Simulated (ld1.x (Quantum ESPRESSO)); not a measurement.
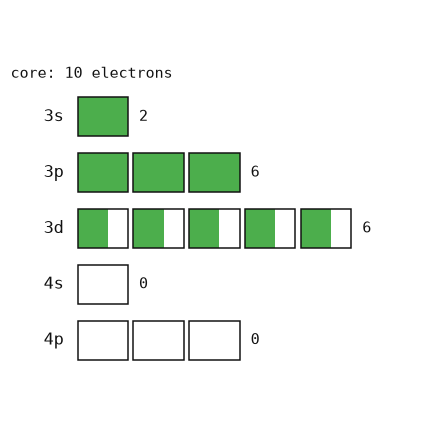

The valence shells of the reference configuration: a box for each of the 2l + 1 orbitals, shaded by the share of the shell that is filled, with the electron count at the right.

**Run report: Co, pseudopotential generation (part 1 of 2)**

Cobalt (Co, Z = 27), core [Ne], reference valence 3s2 3p6 3d6 4s0 4p0 (an ion of charge +3), valence charge 17. Computed at this level: ultrasoft potential, LDA (PZ), scalar-relativistic, made with ld1.x (Quantum ESPRESSO) 7.5.

### Input file
```
 &input
   title='Co', zed=27., rel=1, dft='PZ', iswitch=3,
   config='[Ar] 3d6 4s0 4p0',
   nld=3, rlderiv=1.65, eminld=-12.0, emaxld=5.0, deld=0.04
 /
 &inputp
   pseudotype=3, tm=.true., lloc=-1, rcloc=1.45,
   nlcc=.true., new_core_ps=.true., rcore=1.05,
   which_augfun='PSQ', rmatch_augfun_nc=.true.,
   file_pseudopw='Co.UPF', file_wfcaegen='ae.wfc', file_wfcncgen='nc.wfc', file_beta='beta', file_chi='chi', file_wfcusgen='us.wfc'
 /
6
3S  1  0   2.00   0.00  1.25  1.50  0.0
4S  2  0   0.00   0.00  1.25  1.50  0.0
3P  2  1   6.00   0.00  1.10  1.15  0.0
4P  3  1   0.00   0.00  1.10  1.15  0.0
3D  3  2   6.00   0.00  0.85  1.05  0.0
3D  3  2   0.00  -1.45  0.85  1.05  0.0
 &test
   configts(1)='3s2 3p6 3d6 4s0 4p0'
 /
```

### Input of the test run
```
 &input
   title='Co', zed=27., rel=1, dft='PZ', iswitch=2,
   config='[Ar] 3d6 4s0 4p0'
 /
 &test
   file_pseudo='Co.UPF', nconf=10,
   configts(1)='3s2 3p6 3d6 4s0 4p0',
   configts(2)='3s2 3p6 3d7 4s2 4p0',
   configts(3)='3s2 3p6 3d7 4s1 4p0',
   configts(4)='3s2 3p6 3d7 4s0 4p0',
   configts(5)='3s1 3p6 3d7 4s2 4p0',
   configts(6)='3s2 3p6 3d5 4s0 4p0',
   configts(7)='3s2 3p6 3d7 4s1.5 4p0',
   configts(8)='3s2 3p6 3d7 4s0 4p1',
   configts(9)='3s2 3p6 3d6 4s0 4p0', lsdts(9)=1,
   configts(10)='3s2 3p6 3d7 4s2 4p0', lsdts(10)=1
 /
```

Run as:
```bash
ld1.x < Co.in > Co.out
```

### The program's output
```
     Program LD1 v.7.5
     --------------------------- All-electron run ----------------------------

     Co
     scalar relativistic calculation

     atomic number is 27.00
     dft =PZ   lsd =0 sic =0 latt =0  beta=0.20 tr2=1.0E-14
     Exchange-correlation= PZ
                           (   1   1   0   0   0   0   0)
     mesh =1193 r(mesh) =  99.89935 a.u. xmin = -7.00 dx = 0.01250
     1 Ry =  13.60569312 eV, c = 137.03599908

     n l     nl                  e(Ry)          e(Ha)          e(eV)
     1 0     1S 1( 2.00)      -559.7667      -279.8834     -7616.0142
     2 0     2S 1( 2.00)       -68.8285       -34.4143      -936.4597
     2 1     2P 1( 6.00)       -59.4461       -29.7231      -808.8058
     3 0     3S 1( 2.00)       -10.3090        -5.1545      -140.2608
     3 1     3P 1( 6.00)        -7.6212        -3.8106      -103.6915
     3 2     3D 1( 6.00)        -3.3424        -1.6712       -45.4752
     4 0     4S 1( 0.00)        -2.3857        -1.1929       -32.4593
     4 1     4P 1( 0.00)        -1.8185        -0.9092       -24.7419

     final scf error:  7.0E-15 reached in  35 iterations

     Etot =   -2776.948577 Ry,   -1388.474288 Ha,  -37782.310154 eV

     Ekin =    2811.754133 Ry,    1405.877066 Ha,   38255.863869 eV
     Encl =   -6589.908840 Ry,   -3294.954420 Ha,  -89660.277391 eV
     Eh   =    1112.891383 Ry,     556.445692 Ha,   15141.658640 eV
     Exc  =    -111.685252 Ry,     -55.842626 Ha,   -1519.555272 eV

     normalization and overlap integrals

     s(1S/1S) =  1.000000  <r> =   0.0563  <r2> =    0.0043  r(max) =   0.0370
     s(2S/2S) =  1.000000  <r> =   0.2560  <r2> =    0.0774  r(max) =   0.2131
     s(2P/2P) =  1.000000  <r> =   0.2252  <r2> =    0.0623  r(max) =   0.1723
     s(3S/3S) =  1.000000  <r> =   0.7698  <r2> =    0.6836  r(max) =   0.6648
     s(3P/3P) =  1.000000  <r> =   0.8062  <r2> =    0.7646  r(max) =   0.6731
     s(3D/3D) =  1.000000  <r> =   0.9393  <r2> =    1.1149  r(max) =   0.6483
     s(4S/4S) =  1.000000  <r> =   2.1684  <r2> =    5.3057  r(max) =   1.9235
     s(4P/4P) =  1.000000  <r> =   2.4862  <r2> =    7.0085  r(max) =   2.2071

     ------------------------ End of All-electron run ------------------------

     --------------------- Generating US pseudopotential ---------------------

      Generating local potential from pseudized AE potential:
      Matching radius rcloc =   1.4500

      Local pseudo, rcloc= 1.461 Estimated cut-off energy=    10.78 Ry

      Computing core charge for nlcc:

       r > 1.06 : true rho core
      Core charge pseudized with two Bessel functions
      Integrated core pseudo-charge :   0.02
      Wfc-us  3S rcutus= 1.498  Estimated cut-off energy=    25.12 Ry
      Wfc-us  4S rcutus= 1.498  Estimated cut-off energy=    52.32 Ry
      Wfc-us  3P rcutus= 1.138  Estimated cut-off energy=    63.52 Ry
      Wfc-us  4P rcutus= 1.138  Estimated cut-off energy=   112.69 Ry
      Wfc-us  3D rcutus= 1.056  Estimated cut-off energy=   102.82 Ry
      Wfc-us  3D rcutus= 1.056  Estimated cut-off energy=   114.42 Ry

     Q pseudized with Bessel functions
     Expected ecutrho=     583.3173 due to l1=  2   l2=  2

     ------------------- End of pseudopotential generation -------------------

     --------------------------- All-electron run ----------------------------

     Co
     scalar relativistic calculation

     atomic number is 27.00
     dft =PZ   lsd =0 sic =0 latt =0  beta=0.20 tr2=1.0E-14
     Exchange-correlation= PZ
                           (   1   1   0   0   0   0   0)
     mesh =1193 r(mesh) =  99.89935 a.u. xmin = -7.00 dx = 0.01250
     1 Ry =  13.60569312 eV, c = 137.03599908

     n l     nl                  e(Ry)          e(Ha)          e(eV)
     1 0     1S 1( 2.00)      -559.7667      -279.8834     -7616.0142
     2 0     2S 1( 2.00)       -68.8285       -34.4143      -936.4597
     2 1     2P 1( 6.00)       -59.4461       -29.7231      -808.8058
     3 0     3S 1( 2.00)       -10.3090        -5.1545      -140.2608
     3 1     3P 1( 6.00)        -7.6212        -3.8106      -103.6915
     3 2     3D 1( 6.00)        -3.3424        -1.6712       -45.4752
     4 0     4S 1( 0.00)        -2.3857        -1.1929       -32.4593
     4 1     4P 1( 0.00)        -1.8185        -0.9092       -24.7419

     final scf error:  7.0E-15 reached in  35 iterations

     Etot =   -2776.948577 Ry,   -1388.474288 Ha,  -37782.310154 eV

     Ekin =    2811.754133 Ry,    1405.877066 Ha,   38255.863869 eV
     Encl =   -6589.908840 Ry,   -3294.954420 Ha,  -89660.277391 eV
     Eh   =    1112.891383 Ry,     556.445692 Ha,   15141.658640 eV
     Exc  =    -111.685252 Ry,     -55.842626 Ha,   -1519.555272 eV

     normalization and overlap integrals

     s(1S/1S) =  1.000000  <r> =   0.0563  <r2> =    0.0043  r(max) =   0.0370
     s(2S/2S) =  1.000000  <r> =   0.2560  <r2> =    0.0774  r(max) =   0.2131
     s(2P/2P) =  1.000000  <r> =   0.2252  <r2> =    0.0623  r(max) =   0.1723
     s(3S/3S) =  1.000000  <r> =   0.7698  <r2> =    0.6836  r(max) =   0.6648
     s(3P/3P) =  1.000000  <r> =   0.8062  <r2> =    0.7646  r(max) =   0.6731
     s(3D/3D) =  1.000000  <r> =   0.9393  <r2> =    1.1149  r(max) =   0.6483
     s(4S/4S) =  1.000000  <r> =   2.1684  <r2> =    5.3057  r(max) =   1.9235
     s(4P/4P) =  1.000000  <r> =   2.4862  <r2> =    7.0085  r(max) =   2.2071

     ------------------------ End of All-electron run ------------------------

     Computing logarithmic derivative in   1.64532
     Computing logarithmic derivative in   1.64532
     Computing the partial wave expansion
     R is outside the sphere for l=    0 j= 0.00
     R is outside the sphere for l=    0 j= 0.00
     R is outside the sphere for l=    1 j= 0.00
     R is outside the sphere for l=    1 j= 0.00
     R is outside the sphere for l=    2 j= 0.00
     R is outside the sphere for l=    2 j= 0.00

     ---------------------- Testing the pseudopotential ----------------------

     Co
     scalar relativistic calculation

     atomic number is 27.00   valence charge is 17.00
     dft =PZ   lsd =0 sic =0 latt =0  beta=0.20 tr2=1.0E-14
     mesh =1193 r(mesh) =  99.89935 xmin = -7.00 dx = 0.01250

     n l     nl             e AE (Ry)        e PS (Ry)    De AE-PS (Ry)
     1 0     3S   1( 2.00)      -10.30898      -10.30898       -0.00000
     2 1     3P   1( 6.00)       -7.62118       -7.62118       -0.00000
     3 2     3D   1( 6.00)       -3.34237       -3.34237        0.00001
     2 0     4S   1( 0.00)       -2.38572       -2.38572        0.00000
     3 1     4P   1( 0.00)       -1.81850       -1.81848       -0.00001

     eps = 2.6E-17  iter =  4

     Etot =   -2776.948577 Ry,   -1388.474288 Ha,  -37782.310154 eV
     Etotps =  -287.960882 Ry,    -143.980441 Ha,   -3917.907393 eV

     Ekin =     108.674551 Ry,      54.337275 Ha,    1478.592590 eV
     Encl =    -543.762785 Ry,    -271.881392 Ha,   -7398.269580 eV
     Ehrt =     209.941577 Ry,     104.970788 Ha,    2856.400667 eV
     Ecxc =     -26.698572 Ry,     -13.349286 Ha,    -363.252577 eV
     (Ecc =      -0.008531 Ry,      -0.004265 Ha,      -0.116065 eV)
     Epseu=     -36.115653 Ry,     -18.057827 Ha,    -491.378493 eV

     ---------------------- End of pseudopotential test ----------------------
```

### Output of the test run (extracts)
```
     ---------------------- Testing the pseudopotential ----------------------

     Co
     scalar relativistic calculation

     atomic number is 27.00   valence charge is 17.00
     dft =PZ   lsd =0 sic =0 latt =0  beta=0.20 tr2=1.0E-14
     mesh =1193 r(mesh) =  99.89935 xmin = -7.00 dx = 0.01250

     n l     nl             e AE (Ry)        e PS (Ry)    De AE-PS (Ry)
     1 0     3S   1( 2.00)      -10.30898      -10.30898       -0.00000
     2 1     3P   1( 6.00)       -7.62118       -7.62118       -0.00000
     3 2     3D   1( 6.00)       -3.34237       -3.34237        0.00001
     2 0     4S   1( 0.00)       -2.38572       -2.38572        0.00000
     3 1     4P   1( 0.00)       -1.81850       -1.81848       -0.00001

     eps = 2.6E-17  iter =  4

     Etot =   -2776.948577 Ry,   -1388.474288 Ha,  -37782.310154 eV
     Etotps =  -287.960882 Ry,    -143.980441 Ha,   -3917.907393 eV

     Ekin =     108.674551 Ry,      54.337275 Ha,    1478.592590 eV
     Encl =    -543.762785 Ry,    -271.881392 Ha,   -7398.269580 eV
     Ehrt =     209.941577 Ry,     104.970788 Ha,    2856.400667 eV
     Ecxc =     -26.698572 Ry,     -13.349286 Ha,    -363.252577 eV
     (Ecc =      -0.008531 Ry,      -0.004265 Ha,      -0.116065 eV)
     Epseu=     -36.115653 Ry,     -18.057827 Ha,    -491.378493 eV

     ---------------------- End of pseudopotential test ----------------------

     ---------------------- Testing the pseudopotential ----------------------

     Co
     scalar relativistic calculation

     atomic number is 27.00   valence charge is 17.00
     dft =PZ   lsd =0 sic =0 latt =0  beta=0.20 tr2=1.0E-14
     mesh =1193 r(mesh) =  99.89935 xmin = -7.00 dx = 0.01250

     n l     nl             e AE (Ry)        e PS (Ry)    De AE-PS (Ry)
     1 0     3S   1( 2.00)       -7.48729       -7.51442        0.02713  !
     2 1     3P   1( 6.00)       -4.81507       -4.84341        0.02835  !
     3 2     3D   1( 7.00)       -0.62172       -0.64690        0.02518  !
     2 0     4S   1( 2.00)       -0.41749       -0.42781        0.01032  !
     3 1     4P   1( 0.00)       -0.10222       -0.10213       -0.00009

     eps = 6.8E-15  iter = 15

     Etot =   -2781.547307 Ry,   -1390.773653 Ha,  -37844.879062 eV
     Etotps =  -292.579248 Ry,    -146.289624 Ha,   -3980.743469 eV
     dEtot_ae =      -4.598730 Ry
     dEtot_ps =      -4.618366 Ry,   Delta E=       0.019636 Ry

     Ekin =     122.622842 Ry,      61.311421 Ha,    1668.368756 eV
     Encl =    -591.674273 Ry,    -295.837136 Ha,   -8050.138585 eV
     Ehrt =     252.110823 Ry,     126.055412 Ha,    3430.142495 eV
     Ecxc =     -28.730391 Ry,     -14.365196 Ha,    -390.896885 eV
     (Ecc =      -0.008531 Ry,      -0.004265 Ha,      -0.116065 eV)
     Epseu=     -46.908250 Ry,     -23.454125 Ha,    -638.219251 eV

     ---------------------- End of pseudopotential test ----------------------

     ---------------------- Testing the pseudopotential ----------------------

     Co
     scalar relativistic calculation

     atomic number is 27.00   valence charge is 17.00
     dft =PZ   lsd =0 sic =0 latt =0  beta=0.20 tr2=1.0E-14
     mesh =1193 r(mesh) =  99.89935 xmin = -7.00 dx = 0.01250

     n l     nl             e AE (Ry)        e PS (Ry)    De AE-PS (Ry)
     1 0     3S   1( 2.00)       -8.14148       -8.15359        0.01211  !
     2 1     3P   1( 6.00)       -5.46999       -5.48384        0.01386  !
     3 2     3D   1( 7.00)       -1.27044       -1.28487        0.01443  !
     2 0     4S   1( 1.00)       -0.96136       -0.97178        0.01042  !
     3 1     4P   1( 0.00)       -0.56452       -0.56603        0.00150

     eps = 7.0E-15  iter = 14

     Etot =   -2780.864088 Ry,   -1390.432044 Ha,  -37835.583398 eV
     Etotps =  -291.885173 Ry,    -145.942587 Ha,   -3971.300092 eV
     dEtot_ae =      -3.915511 Ry
     dEtot_ps =      -3.924291 Ry,   Delta E=       0.008780 Ry

     Ekin =     117.886742 Ry,      58.943371 Ha,    1603.930832 eV
     Encl =    -580.872054 Ry,    -290.436027 Ha,   -7903.166912 eV
     Ehrt =     241.604615 Ry,     120.802308 Ha,    3287.198252 eV
     Ecxc =     -28.363337 Ry,     -14.181668 Ha,    -385.902854 eV
     (Ecc =      -0.008531 Ry,      -0.004265 Ha,      -0.116065 eV)
     Epseu=     -42.141139 Ry,     -21.070570 Ha,    -573.359410 eV

     ---------------------- End of pseudopotential test ----------------------

     ---------------------- Testing the pseudopotential ----------------------

     Co
     scalar relativistic calculation

     atomic number is 27.00   valence charge is 17.00
     dft =PZ   lsd =0 sic =0 latt =0  beta=0.20 tr2=1.0E-14
     mesh =1193 r(mesh) =  99.89935 xmin = -7.00 dx = 0.01250

     n l     nl             e AE (Ry)        e PS (Ry)    De AE-PS (Ry)
     1 0     3S   1( 2.00)       -8.89567       -8.88963       -0.00604  !
     2 1     3P   1( 6.00)       -6.22460       -6.22059       -0.00401
     3 2     3D   1( 7.00)       -2.01329       -2.01342        0.00013
     2 0     4S   1( 0.00)       -1.55191       -1.55769        0.00578  !
     3 1     4P   1( 0.00)       -1.08071       -1.08070       -0.00001

     eps = 1.2E-17  iter = 10

     Etot =   -2779.608381 Ry,   -1389.804191 Ha,  -37818.498637 eV
     Etotps =  -290.620865 Ry,    -145.310432 Ha,   -3954.098298 eV
     dEtot_ae =      -2.659804 Ry
     dEtot_ps =      -2.659982 Ry,   Delta E=       0.000178 Ry

     Ekin =     112.064269 Ry,      56.032134 Ha,    1524.712054 eV
     Encl =    -568.424335 Ry,    -284.212167 Ha,   -7733.807065 eV
     Ehrt =     230.208298 Ry,     115.104149 Ha,    3132.143454 eV
     Ecxc =     -27.988675 Ry,     -13.994337 Ha,    -380.805318 eV
     (Ecc =      -0.008531 Ry,      -0.004265 Ha,      -0.116065 eV)
     Epseu=     -36.480422 Ry,     -18.240211 Ha,    -496.341423 eV

     ---------------------- End of pseudopotential test ----------------------

     ---------------------- Testing the pseudopotential ----------------------

     Co
     scalar relativistic calculation

     atomic number is 27.00   valence charge is 17.00
     dft =PZ   lsd =0 sic =0 latt =0  beta=0.20 tr2=1.0E-14
     mesh =1193 r(mesh) =  99.89935 xmin = -7.00 dx = 0.01250

     n l     nl             e AE (Ry)        e PS (Ry)    De AE-PS (Ry)
     1 0     3S   1( 1.00)       -8.73005       -8.74214        0.01210  !
     2 1     3P   1( 6.00)       -6.04154       -6.05009        0.00855  !
     3 2     3D   1( 7.00)       -1.76981       -1.78074        0.01093  !
     2 0     4S   1( 2.00)       -1.09596       -1.09778        0.00182
     3 1     4P   1( 0.00)       -0.65355       -0.65371        0.00016

     eps = 2.3E-15  iter = 11

     Etot =   -2773.463096 Ry,   -1386.731548 Ha,  -37734.887768 eV
     Etotps =  -284.475403 Ry,    -142.237702 Ha,   -3870.485034 eV
     dEtot_ae =       3.485481 Ry
     dEtot_ps =       3.485479 Ry,   Delta E=       0.000002 Ry

     Ekin =     124.326262 Ry,      62.163131 Ha,    1691.544970 eV
     Encl =    -570.276460 Ry,    -285.138230 Ha,   -7759.006509 eV
     Ehrt =     233.406890 Ry,     116.703445 Ha,    3175.662512 eV
     Ecxc =     -27.552455 Ry,     -13.776228 Ha,    -374.870251 eV
     (Ecc =      -0.008531 Ry,      -0.004265 Ha,      -0.116065 eV)
     Epseu=     -44.379640 Ry,     -22.189820 Ha,    -603.815756 eV

     ---------------------- End of pseudopotential test ----------------------

     ---------------------- Testing the pseudopotential ----------------------

     Co
     scalar relativistic calculation

     atomic number is 27.00   valence charge is 17.00
     dft =PZ   lsd =0 sic =0 latt =0  beta=0.20 tr2=1.0E-14
     mesh =1193 r(mesh) =  99.89935 xmin = -7.00 dx = 0.01250

     n l     nl             e AE (Ry)        e PS (Ry)    De AE-PS (Ry)
     1 0     3S   1( 2.00)      -11.91525      -11.92746        0.01221  !
     2 1     3P   1( 6.00)       -9.20680       -9.21478        0.00798  !
     3 2     3D   1( 5.00)       -4.86914       -4.87012        0.00098
     2 0     4S   1( 0.00)       -3.32191       -3.33161        0.00969  !
     3 1     4P   1( 0.00)       -2.66883       -2.66854       -0.00029

     eps = 5.1E-17  iter = 10

     Etot =   -2772.858274 Ry,   -1386.429137 Ha,  -37726.658754 eV
     Etotps =  -283.870051 Ry,    -141.935025 Ha,   -3862.248799 eV
     dEtot_ae =       4.090302 Ry
     dEtot_ps =       4.090831 Ry,   Delta E=      -0.000529 Ry

     Ekin =     104.223555 Ry,      52.111777 Ha,    1418.033702 eV
     Encl =    -515.543002 Ry,    -257.771501 Ha,   -7014.319881 eV
     Ehrt =     188.271473 Ry,      94.135737 Ha,    2561.563892 eV
     Ecxc =     -25.159402 Ry,     -12.579701 Ha,    -342.311105 eV
     (Ecc =      -0.008531 Ry,      -0.004265 Ha,      -0.116065 eV)
     Epseu=     -35.662675 Ry,     -17.831337 Ha,    -485.215406 eV

     ---------------------- End of pseudopotential test ----------------------

     ---------------------- Testing the pseudopotential ----------------------

     Co
     scalar relativistic calculation

     atomic number is 27.00   valence charge is 17.00
     dft =PZ   lsd =0 sic =0 latt =0  beta=0.20 tr2=1.0E-14
     mesh =1193 r(mesh) =  99.89935 xmin = -7.00 dx = 0.01250

     n l     nl             e AE (Ry)        e PS (Ry)    De AE-PS (Ry)
     1 0     3S   1( 2.00)       -7.79983       -7.82037        0.02055  !
     2 1     3P   1( 6.00)       -5.12800       -5.15004        0.02204  !
     3 2     3D   1( 7.00)       -0.93217       -0.95285        0.02068  !
     2 0     4S   1( 1.50)       -0.68022       -0.69122        0.01100  !
     3 1     4P   1( 0.00)       -0.32156       -0.32264        0.00108

     eps = 7.8E-16  iter = 13

     Etot =   -2781.273791 Ry,   -1390.636895 Ha,  -37841.157688 eV
     Etotps =  -292.300322 Ry,    -146.150161 Ha,   -3976.948475 eV
     dEtot_ae =      -4.325214 Ry
     dEtot_ps =      -4.339439 Ry,   Delta E=       0.014225 Ry

     Ekin =     120.452067 Ry,      60.226033 Ha,    1638.833858 eV
     Encl =    -586.503874 Ry,    -293.251937 Ha,   -7979.791728 eV
     Ehrt =     247.004034 Ry,     123.502017 Ha,    3360.661087 eV
     Ecxc =     -28.551130 Ry,     -14.275565 Ha,    -388.457910 eV
     (Ecc =      -0.008531 Ry,      -0.004265 Ha,      -0.116065 eV)
     Epseu=     -44.701418 Ry,     -22.350709 Ha,    -608.193782 eV

     ---------------------- End of pseudopotential test ----------------------

     ---------------------- Testing the pseudopotential ----------------------

     Co
     scalar relativistic calculation

     atomic number is 27.00   valence charge is 17.00
     dft =PZ   lsd =0 sic =0 latt =0  beta=0.20 tr2=1.0E-14
     mesh =1193 r(mesh) =  99.89935 xmin = -7.00 dx = 0.01250

     n l     nl             e AE (Ry)        e PS (Ry)    De AE-PS (Ry)
     1 0     3S   1( 2.00)       -8.25552       -8.25066       -0.00487
     2 1     3P   1( 6.00)       -5.58395       -5.58077       -0.00318
     3 2     3D   1( 7.00)       -1.37958       -1.37965        0.00007
     2 0     4S   1( 0.00)       -1.03018       -1.03826        0.00808  !
     3 1     4P   1( 1.00)       -0.62456       -0.62454       -0.00002

     eps = 7.4E-17  iter = 10

     Etot =   -2780.463349 Ry,   -1390.231675 Ha,  -37830.131070 eV
     Etotps =  -291.475901 Ry,    -145.737950 Ha,   -3965.731656 eV
     dEtot_ae =      -3.514773 Ry
     dEtot_ps =      -3.515019 Ry,   Delta E=       0.000246 Ry

     Ekin =     112.866316 Ry,      56.433158 Ha,    1535.624459 eV
     Encl =    -579.256674 Ry,    -289.628337 Ha,   -7881.188545 eV
     Ehrt =     240.086458 Ry,     120.043229 Ha,    3266.542677 eV
     Ecxc =     -28.304659 Ry,     -14.152329 Ha,    -385.104504 eV
     (Ecc =      -0.008531 Ry,      -0.004265 Ha,      -0.116065 eV)
     Epseu=     -36.867342 Ry,     -18.433671 Ha,    -501.605743 eV
```

(Continued in part 2.) Outcome of the run: generated, but the overlap operator is not positive, so unusable.

The calculation behind this took 2.2 s of wall time on one thread (processor not recorded).
